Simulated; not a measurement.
# Simulated STM of 1T-NbSTe, 2 layers, AA, part 2 of 3

Wanted: filled- and empty-state images of 1T-NbSTe, 2 layers, AA.

Plane-wave DFT, PBE-D4, built-in PAW (the session's first sound run).

So far. Step 2 (Relaxation): The lattice constant a goes from 3.724 to 3.489 Å.

## 3. Images and spectra

This step: plane-wave DFT, PBE-D4, built-in PAW; Tersoff-Hamann images.

In the Tersoff-Hamann model the current follows the density of the states between the Fermi level and the bias, at the tip's place. That density is a faint tail, so the mesh is dense, empty bands are added and converged tightly, and narrow windows give the spectrum.

The cell differs from the one that the last finished run ended in (c 50.398 → 26.667 Å).

Input file input.yaml:

```yaml
crystal:
  lattice:
    - [3.4894424471, 0.0, 0.0]
    - [-1.7447212235, 3.0219458042, 0.0]
    - [0.0, 0.0, 26.6669422928]
  atoms:
    - { symbol: Te, position: [0.6666666667, 0.3333333333, 0.3187467054] }
    - { symbol: Nb, position: [0.0, 0.0, 0.3923230922] }
    - { symbol: S, position: [0.3333333333, 0.6666666667, 0.4457440253] }
    - { symbol: Te, position: [0.6666666667, 0.3333333333, 0.5544151312] }
    - { symbol: Nb, position: [0.0, 0.0, 0.6278675721] }
    - { symbol: S, position: [0.3333333333, 0.6666666667, 0.6812532946] }
kpoints:
  mp_grid: { grid: [18, 18, 1] }
hamiltonian:
  xc: pbe
  dispersion: d4
scf:
  occupations: { method: fermi_dirac, width: 0.05 }
  convergence: { dr2_threshold: 1.0e-09 }
  n_extra_bands: 13
efield:
  axis: 3
  dipole_correction: true
  ramp_position: 0.97
  ramp_width: 0.06
output:
  band_densities:
    - { e_range: [-0.8, 0] }
    - { e_range: [-2.0, 0] }
    - { e_range: [-3.0, 0] }
    - { e_range: [0, 0.8] }
    - { e_range: [0, 2.0] }
    - { e_range: [0, 3.0] }
    - { e_range: [-3.0, -2.8] }
    - { e_range: [-2.8, -2.6] }
    - { e_range: [-2.6, -2.4] }
    - { e_range: [-2.4, -2.2] }
    - { e_range: [-2.2, -2.0] }
    - { e_range: [-2.0, -1.8] }
    - { e_range: [-1.8, -1.6] }
    - { e_range: [-1.6, -1.4] }
    - { e_range: [-1.4, -1.2] }
    - { e_range: [-1.2, -1.0] }
    - { e_range: [-1.0, -0.8] }
    - { e_range: [-0.8, -0.6] }
    - { e_range: [-0.6, -0.4] }
    - { e_range: [-0.4, -0.2] }
    - { e_range: [-0.2, 0.0] }
    - { e_range: [0.0, 0.2] }
    - { e_range: [0.2, 0.4] }
    - { e_range: [0.4, 0.6] }
    - { e_range: [0.6, 0.8] }
    - { e_range: [0.8, 1.0] }
    - { e_range: [1.0, 1.2] }
    - { e_range: [1.2, 1.4] }
    - { e_range: [1.4, 1.6] }
    - { e_range: [1.6, 1.8] }
    - { e_range: [1.8, 2.0] }
    - { e_range: [2.0, 2.2] }
    - { e_range: [2.2, 2.4] }
    - { e_range: [2.4, 2.6] }
    - { e_range: [2.6, 2.8] }
    - { e_range: [2.8, 3.0] }
  band_residual_tolerance: 0.0001
  dos: { projected: true, e_range: [-5, 4] }
  write_potential: true
  write_density: true
  volumetric_format: npy
```

Command:

```sh
$ dft run input.yaml --threads 4 --pin off --max-ram 6144MiB --backend cpu --events-out ev --progress --plain --runs-dir out
```

Numbers of over 12 decimals in the logs are rounded to 6 here.

Log:

```text
[...]
Crystal: 6 atoms, lattice volume = 281.200 Å³
Basis set: ecut = 420 eV, 5459 PW (Γ)
Bands: 48, of which v1, the nominal top of the filled ones, is band 35 counted from 1 (34 counted from 0)
Symmetry: 6 space group operations
[...]
k-points: 37 of 324 (time reversal used)
[...]
SCF iter   1: F=—  HF=-24875.149310 eV  |F-HF|=—  |Δ(HF+E_count)|=         —  Δρ=1.09e-2  dr2=1.16e1  ethr=1.77e-3  p=-0.112 e·Å  D=-7.20e-2 V/Å  ΔV_dip=1.92 eV  dr2_dipole=5.80e0  V_vac-E_F(+/−)=5.80/3.88 eV  ⟨swp⟩=8.5  Hψ=8296  notcnv=0  defer=68
efield: sawtooth ramp at fractional position 0.9700 (set: `efield.ramp_position`, or a place that a band, a saddle search or an elastic batch's reference lends), width 0.0600; the density the first Hamiltonian is built on has a dipole p = -0.112 e·Å; the dipole correction subtracts the counter field D = -7.20e-2 V/Å, which shifts the + side's vacuum level by +1.92 eV against the − side's; the planar-averaged density in the ramp window peaks in size at 3.0e-5 e/Å³
[...]
SCF iter   2: F=—  HF=-24874.968908 eV  |F-HF|=—  |Δ(HF+E_count)|=   1.80e-1  Δρ=4.56e-3  dr2=1.44e0  ethr=1.77e-3  p=-0.038 e·Å  D=-2.47e-2 V/Å  ΔV_dip=0.66 eV  dr2_dipole=6.84e-1  V_vac-E_F(+/−)=5.19/4.54 eV  ⟨swp⟩=2.1  Hψ=2291  notcnv=0  defer=145
[...]
SCF iter  11: F=-24874.949301 eV  HF=-24874.949301 eV  |F-HF|=1.38e-10  |Δ(HF+E_count)|=  4.37e-11  Δρ=8.28e-8  dr2=1.26e-10  ethr=1.43e-12  p=-0.051 e·Å  D=-3.26e-2 V/Å  ΔV_dip=0.87 eV  dr2_dipole=2.92e-11  V_vac-E_F(+/−)=5.23/4.36 eV  ⟨swp⟩=17.7  Hψ=7450  notcnv=0
SCF 1 converged in 11 iterations: F = -24874.949301 eV  dr2 = 1.26e-10
[...]
WARN: The output density's exchange-correlation potential varies sharply where the density is thin. Do not read a vacuum level from v_tot or v_xc, or from such a field of the output density. On a cell that repeats whose density bears no net charge and no dipole along the vacuum's axis use v_es (v_loc + v_h of the components); under efield.dipole_correction with no amplitude use v_es + v_field, which holds any externa [...]
SCF converged after 11 iterations
Free energy (F): -24874.949301 eV
[...]
Internal energy: -24874.907067 eV  (E = F + TS)
E sigma→0 (E₀):  -24874.928184 eV
Entropy (-TS):   -0.042234 eV (-7.039 meV/atom)
Fermi energy:    2.997057 eV
Dipole field:    D = -0.032625 V/Å  (p = -0.050699 e·Å, saw-weighted, corrected)
Work function:   Φ+ = 5.2268 eV   Φ− = 4.3568 eV
Levels:          The Fermi level and band energies are counted from a zero that moves with the ramp; work functions are not
[...]
--- Band table (eV; the first three rows and the last of 37) ---
  k-point 0: bands = [... 31 lower, 2.9965, 3.0136, 3.0136, 3.2528, 3.7264, 3.7264, 3.7399, 3.8694, ... 9 higher]
  k-point 1: bands = [... 31 lower, 2.7718, 2.8395, 2.8769, 3.1789, 3.3970, 3.8840, 3.9542, 4.0031, ... 9 higher]
  k-point 2: bands = [... 31 lower, 2.1425, 2.5615, 2.6259, 3.0944, 3.2301, 4.0390, 4.1445, 4.2517, ... 9 higher]
  k-point 36: bands = [... 31 lower, -0.0822, 0.1442, 0.2123, 3.6840, 3.9599, 4.1317, 4.1852, 4.2451, ... 9 higher]
--- Band densities, each state counted as filled ---
  window                                       electrons  max residual (eV)  cut levels
  e_range: [-0.8, 0]                            2.604938             8.3e-6           0
  e_range: [-2, 0]                              5.907407             8.3e-6           0
  e_range: [-3, 0]                             10.524691             8.3e-6           0
  e_range: [0, 0.8]                             1.975309             4.9e-5           0
  e_range: [0, 2]                               9.123457             4.9e-5           0
  e_range: [0, 3]                              11.679012             4.9e-5           0
  e_range: [-3, -2.8]                           0.456790             2.6e-6           0
  e_range: [-2.8, -2.6]                         0.993827             4.4e-6           0
  e_range: [-2.6, -2.4]                         1.148148             2.4e-6           0
  e_range: [-2.4, -2.2]                         0.888889             2.8e-6           0
  e_range: [-2.2, -2]                           1.129630             2.6e-6           0
  e_range: [-2, -1.8]                           0.672840             2.8e-6           0
  e_range: [-1.8, -1.6]                         0.666667             2.8e-6           0
  e_range: [-1.6, -1.4]                         0.370370             2.5e-6           0
  e_range: [-1.4, -1.2]                         0.666667             2.7e-6           0
  e_range: [-1.2, -1]                           0.296296             3.0e-6           0
  e_range: [-1, -0.8]                           0.629630             3.7e-6           0
  e_range: [-0.8, -0.6]                         0.518519             3.7e-6           0
  e_range: [-0.6, -0.4]                         0.444444             3.6e-6           0
  e_range: [-0.4, -0.2]                         0.851852             3.1e-6           0
  e_range: [-0.2, 0]                            0.790123             8.3e-6           0
  e_range: [0, 0.2]                             1.197531             2.5e-5           0
  e_range: [0.2, 0.4]                           0.450617             1.4e-5           0
  e_range: [0.4, 0.6]                           0.222222             4.9e-5           0
  e_range: [0.6, 0.8]                           0.104938             3.4e-5           0
  e_range: [0.8, 1]                             0.987654             3.3e-5           0
  e_range: [1, 1.2]                             1.172840             3.2e-5           0
  e_range: [1.2, 1.4]                           1.172840             3.4e-5           0
  e_range: [1.4, 1.6]                           1.222222             3.3e-5           0
  e_range: [1.6, 1.8]                           1.222222             3.5e-5           0
  e_range: [1.8, 2]                             1.370370             3.0e-5           0
  e_range: [2, 2.2]                             0.888889             2.7e-5           0
  e_range: [2.2, 2.4]                           0.000000                  -           0
  e_range: [2.4, 2.6]                           0.000000                  -           0
  e_range: [2.6, 2.8]                           0.333333             3.3e-5           0
  e_range: [2.8, 3]                             1.333333             3.4e-5           0
```

Elapsed: 15 s, on 4 threads of Arm Neoverse V2, shared host; peak memory 0.94 GiB.

The column dr2 measures how far the density is from self-consistency, as an energy; F and HF (Harris–Foulkes) agree once it is small.

Numbers from this step:

```yaml
energy_at_zero_smearing: -24874.9282 eV
work_function_upper_face: 5.227 eV
work_function_lower_face: 4.357 eV
dipole_along_the_normal: -0.05070 e·Å
decay_constant_at_minus_0p8_v: 1.323 Å⁻¹
decay_constant_at_minus_2_v: 1.365 Å⁻¹
decay_constant_at_minus_3_v: 1.406 Å⁻¹
decay_constant_at_plus_0p8_v: 1.176 Å⁻¹
decay_constant_at_plus_2_v: 1.098 Å⁻¹
decay_constant_at_plus_3_v: 0.9861 Å⁻¹
step_between_the_vacuum_levels: 0.8700 eV
```

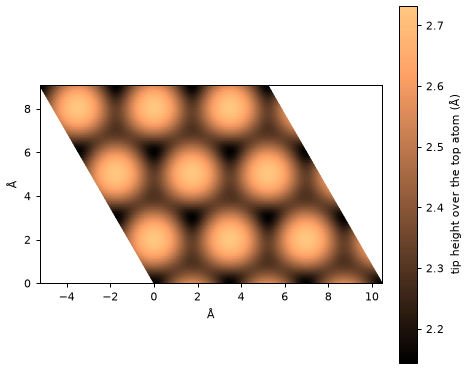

Tip height over the top atom over a1 and a2. Constant current at the density 7.036e-04 e/Å^3, sample bias +2 V. The cell is repeated, with its origin at the lower left corner.

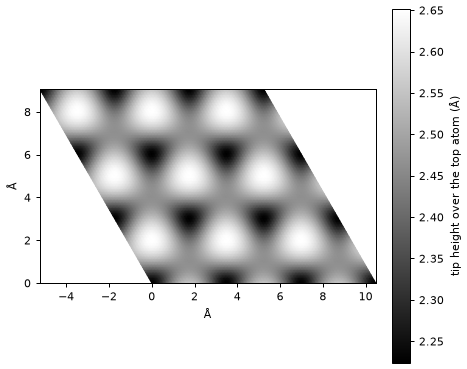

Tip height over the top atom over a1 and a2. Constant current at the density 1.252e-03 e/Å^3, sample bias +3 V. The cell is repeated, with its origin at the lower left corner.

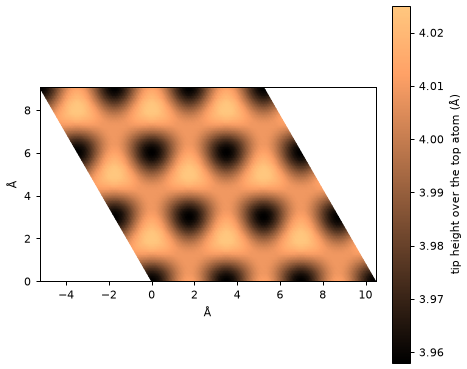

Tip height over the top atom over a1 and a2. Constant current at the density 6.608e-05 e/Å^3, sample bias +3 V. The cell is repeated, with its origin at the lower left corner.

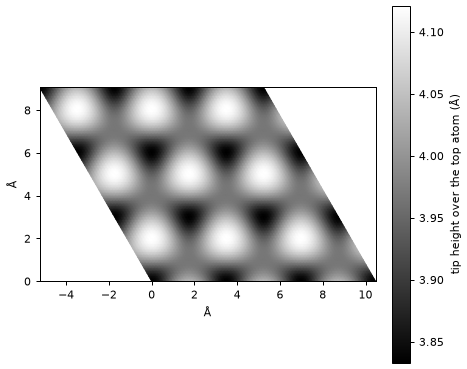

Tip height over the top atom over a1 and a2. Constant current at the density 3.697e-06 e/Å^3, sample bias -2 V. The cell is repeated, with its origin at the lower left corner.

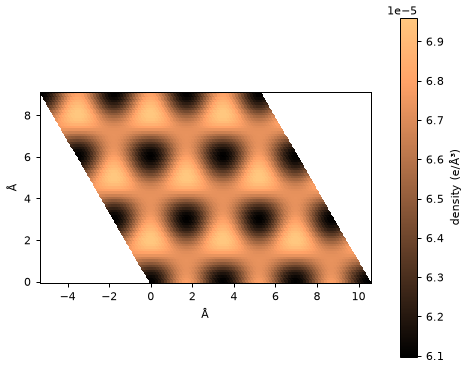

Density over a1 and a2. Constant height 4 Å over the top atom, sample bias +3 V. The cell is repeated, with its origin at the lower left corner.

Local density of states 4 A over the top atom against energy, zero at the Fermi level; values in e/(Å³ eV):

| energy (eV) | mean over the cell | over S (atom 6) | over Nb (atom 5) |
| --- | --- | --- | --- |
| -2.90 | 5.9e-7 | 1.2e-6 | 3.1e-7 |
| -2.50 | 8.0e-7 | 1.4e-6 | 5.2e-7 |
| -2.10 | 1.1e-6 | 2.0e-6 | 5.7e-7 |
| -1.50 | 7.5e-7 | 1.1e-6 | 5.6e-7 |
| -1.10 | 2.2e-7 | 3.0e-7 | 1.5e-7 |
| -0.70 | 7.5e-7 | 1.2e-6 | 3.8e-7 |
| -0.30 | 3.7e-6 | 5.5e-6 | 2.0e-6 |
| -0.10 | 5.1e-6 | 6.7e-6 | 3.9e-6 |
| 0.30 | 4.3e-6 | 5.2e-6 | 3.6e-6 |
| 0.70 | 4.1e-7 | 5.6e-7 | 3.2e-7 |
| 1.10 | 2.5e-5 | 2.9e-5 | 2.2e-5 |
| 1.50 | 2.8e-5 | 3.2e-5 | 2.6e-5 |
| 2.10 | 4.2e-7 | 5.0e-7 | 2.2e-7 |
| 2.50 | 0 | 0 | 0 |
| 2.90 | 1.8e-4 | 1.7e-4 | 1.7e-4 |

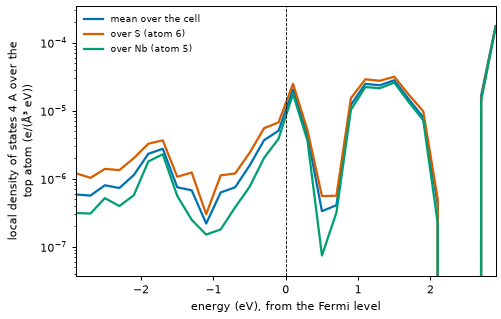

Local density of states 4 A over the top atom, plotted against energy.

States from 0 to 2 eV. Table of planar mean of the window's density by height over the top atom:

| height over the top atom (Å) | planar mean of the window's density (e/Å³) |
| --- | --- |
| 1.50 | 0.00567 |
| 1.75 | 0.00336 |
| 2.00 | 0.00200 |
| 2.25 | 0.00119 |
| 2.50 | 7.0e-4 |
| 2.75 | 4.1e-4 |
| 3.00 | 2.4e-4 |
| 3.25 | 1.4e-4 |
| 3.50 | 8.2e-5 |
| 3.75 | 4.8e-5 |
| 4.00 | 2.7e-5 |
| 4.25 | 1.6e-5 |
| 4.50 | 9.1e-6 |
| 4.75 | 5.2e-6 |
| 5.00 | 3.0e-6 |
| 5.25 | 1.7e-6 |
| 5.50 | 1.0e-6 |
| 5.75 | 5.8e-7 |
| 6.00 | 3.4e-7 |
| 6.25 | 1.9e-7 |
| 6.50 | 1.1e-7 |
| 6.75 | 6.5e-8 |

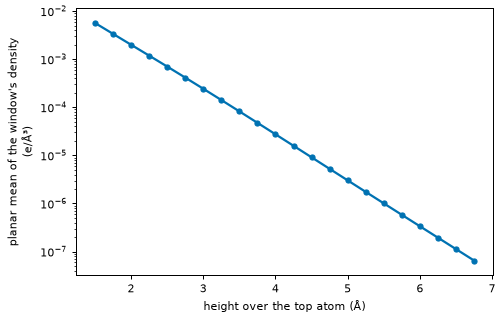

Planar mean of the window's density, plotted against height over the top atom.

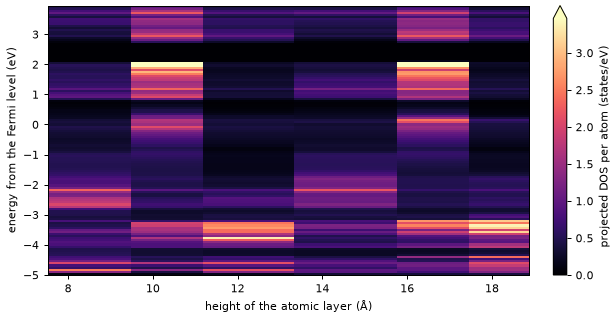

Projected DOS per atom over height of the atomic layer and energy from the Fermi level. Layers: Te Nb S Te Nb S from below.

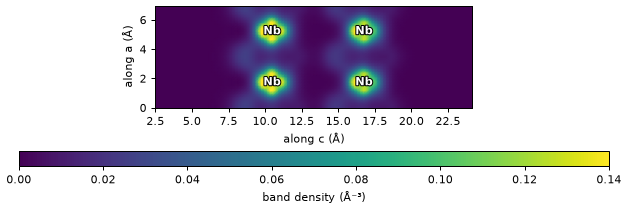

Band density in the ca plane at fractional y = 0.000, with atoms of Nb within 0.2 Å of it. The map starts off the cell's origin, so that atoms lie inside it. The far vacuum is left out of the map.

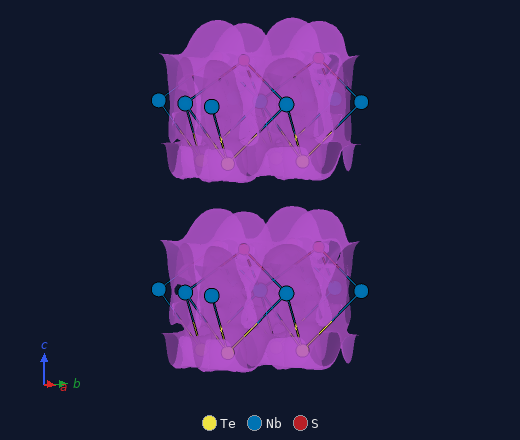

Surface of band density = 0.019 Å⁻³, which holds about 70 % of the integral of its size. 2×2×1 cells are drawn.

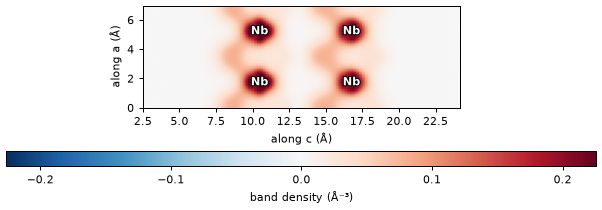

Band density in the ca plane at fractional y = 0.000, with atoms of Nb within 0.2 Å of it. The map starts off the cell's origin, so that atoms lie inside it. The far vacuum is left out of the map.

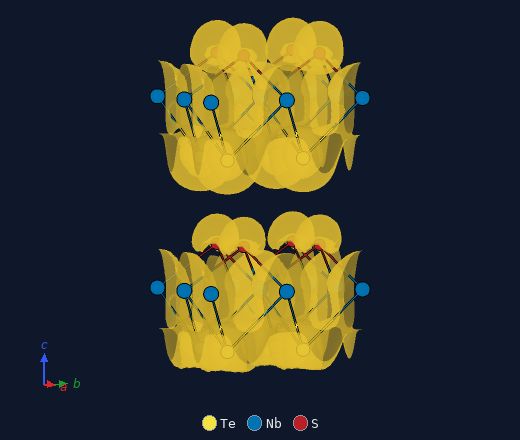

Surface of band density = 0.068 Å⁻³, which holds about 50 % of the integral of its size. 2×2×1 cells are drawn.

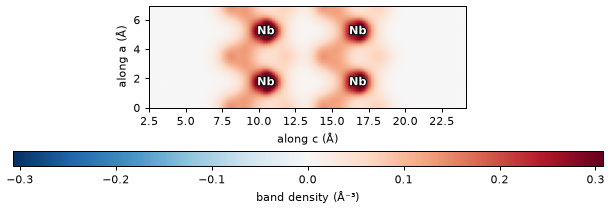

Band density in the ca plane at fractional y = 0.000, with atoms of Nb within 0.2 Å of it. The map starts off the cell's origin, so that atoms lie inside it. The far vacuum is left out of the map.

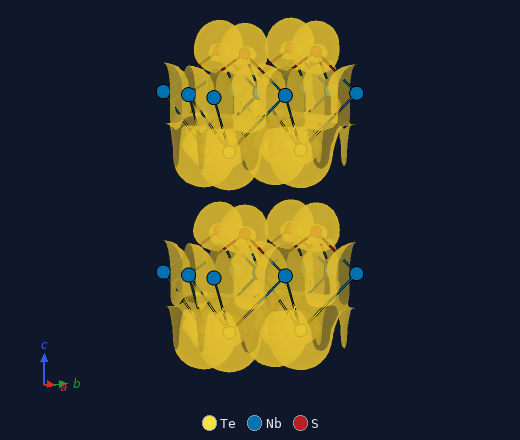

Surface of band density = 0.12 Å⁻³, which holds about 50 % of the integral of its size. 2×2×1 cells are drawn.

By hand: a state at energy E under a flat barrier decays with κ = 0.512 √(barrier in eV) Å⁻¹. For the window at +0.8 V the mean barrier is 5.23 − (+0.40) = 4.83 eV, so κ = 1.13 Å⁻¹ for states at the zone centre; the fit gives 1.18 Å⁻¹. It is larger, as for states with momentum along the surface, which decay faster.

Over the biases and setpoints the corrugation runs from 0.068 to 0.95 Å.

## 4. Another functional: hamiltonian.xc = "r2scan"

This step: plane-wave DFT, r2SCAN, built-in PAW; Tersoff-Hamann images, but for the change named below.

The geometry is kept and the functional is r2SCAN; other changes against the main runs: but for the change named below files, cutoff 420 → 500 and no dispersion term, which doesn't act on the electrons.

input.yaml, the sections that differ from step 3:

```yaml
hamiltonian:
  xc: r2scan
output:
  band_densities: [{ e_range: [-2.0, 0] }, { e_range: [0, 2.0] }]
  write_potential: true
  write_density: true
  volumetric_format: npy
# crystal, kpoints, scf, efield: as in step 3
```

Log:

```text
[...]
Crystal: 6 atoms, lattice volume = 281.200 Å³
Basis set: ecut = 500 eV, 7117 PW (Γ), exchange–correlation on 108×108×800 points (64 copies of the dense FFT grid, shifted against one another)
Bands: 48, of which v1, the nominal top of the filled ones, is band 35 counted from 1 (34 counted from 0)
Symmetry: 6 space group operations
[...]
k-points: 37 of 324 (time reversal used)
[...]
SCF iter   1: F=—  HF=-24933.472761 eV  |F-HF|=—  |Δ(HF+E_count)|=         —  Δρ=1.19e-2  dr2=1.11e1  dr2_τ=8.52e-2  ethr=1.77e-3  p=-0.112 e·Å  D=-7.20e-2 V/Å  ΔV_dip=1.92 eV  dr2_dipole=5.53e0  V_vac-E_F(+/−)=5.71/3.79 eV  ⟨swp⟩=8.3  Hψ=8276  notcnv=0  defer=79
[...]
SCF iter  14: F=-24933.294546 eV  HF=-24933.294546 eV  |F-HF|=1.30e-9  |Δ(HF+E_count)|=   3.61e-9  Δρ=1.47e-7  dr2=9.09e-10  dr2_τ=4.42e-12  ethr=1.00e-12  p=-0.052 e·Å  D=-3.33e-2 V/Å  ΔV_dip=0.89 eV  dr2_dipole=4.39e-10  V_vac-E_F(+/−)=5.33/4.44 eV  ⟨swp⟩=3.5  Hψ=4566  notcnv=0
SCF 1 converged in 14 iterations: F = -24933.294546 eV  dr2 = 9.09e-10
[...]
SCF converged after 14 iterations
an eigenvalue changed by more than its tolerance at an iteration that met the thresholds in force, so the SCF went on 2 times, its first undamped step at iteration 12: the last check found none over its tolerance
Free energy (F): -24933.294546 eV
[...]
Internal energy: -24933.253837 eV  (E = F + TS)
E sigma→0 (E₀):  -24933.274192 eV
Entropy (-TS):   -0.040709 eV (-6.785 meV/atom)
Fermi energy:    2.946696 eV
Dipole field:    D = -0.033347 V/Å  (p = -0.051821 e·Å, saw-weighted, corrected)
Work function:   Φ+ = 5.3258 eV   Φ− = 4.4366 eV
[...]
--- Band table (eV; the first three rows and the last of 37) ---
  k-point 0: bands = [... 31 lower, 2.9205, 2.9442, 2.9442, 3.2358, 3.6046, 3.6046, 3.7361, 3.7501, ... 9 higher]
  k-point 1: bands = [... 31 lower, 2.6713, 2.7409, 2.7847, 3.1396, 3.3383, 3.7881, 3.8908, 3.9054, ... 9 higher]
  k-point 2: bands = [... 31 lower, 1.9990, 2.4350, 2.5059, 3.0461, 3.1804, 4.0302, 4.0796, 4.1839, ... 9 higher]
  k-point 36: bands = [... 31 lower, -0.4094, -0.1605, -0.0771, 3.7091, 3.9505, 4.1506, 4.2304, 4.2367, ... 9 higher]
--- Band densities, each state counted as filled ---
  window                                       electrons  max residual (eV)  cut levels
  e_range: [-2, 0]                              5.395062             2.1e-6           0
  e_range: [0, 2]                               8.444444             4.9e-4           0
```

The job ended after 36 s (4 threads; peak memory 1.5 GiB; 2.4 min of CPU time).

Numbers from this step:

```yaml
energy_at_zero_smearing: -24933.2742 eV
work_function_upper_face: 5.326 eV
work_function_lower_face: 4.437 eV
dipole_along_the_normal: -0.05182 e·Å
decay_constant_at_minus_2_v: 1.399 Å⁻¹
decay_constant_at_plus_2_v: 1.126 Å⁻¹
step_between_the_vacuum_levels: 0.8893 eV
```

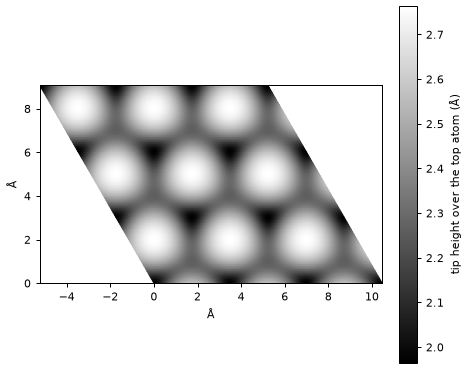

Tip height over the top atom over a1 and a2. Constant current at the density 1.732e-04 e/Å^3, sample bias -2 V. The cell is repeated, with its origin at the lower left corner.

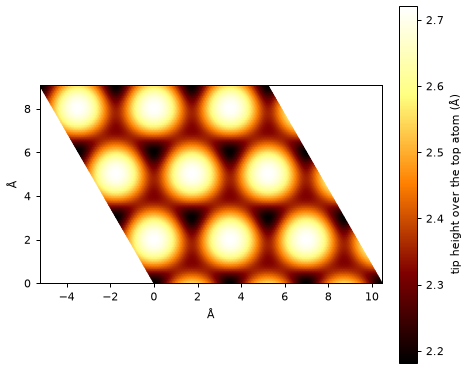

Tip height over the top atom over a1 and a2. Constant current at the density 5.536e-04 e/Å^3, sample bias +2 V. The cell is repeated, with its origin at the lower left corner.

The work function comes to 5.33 eV, +0.10 eV from the first level.

[end of part 2 of 3]

[Logs are printed without paths, hosts, clocks, repeated set-up lines and the standing remarks that a program may print on its own settings, such as how far it seeks lower states.]

[Hosts, paths, dates, database ids (printed as entryN), source tags and the programs' standing remarks are cut or masked in the printed files.]
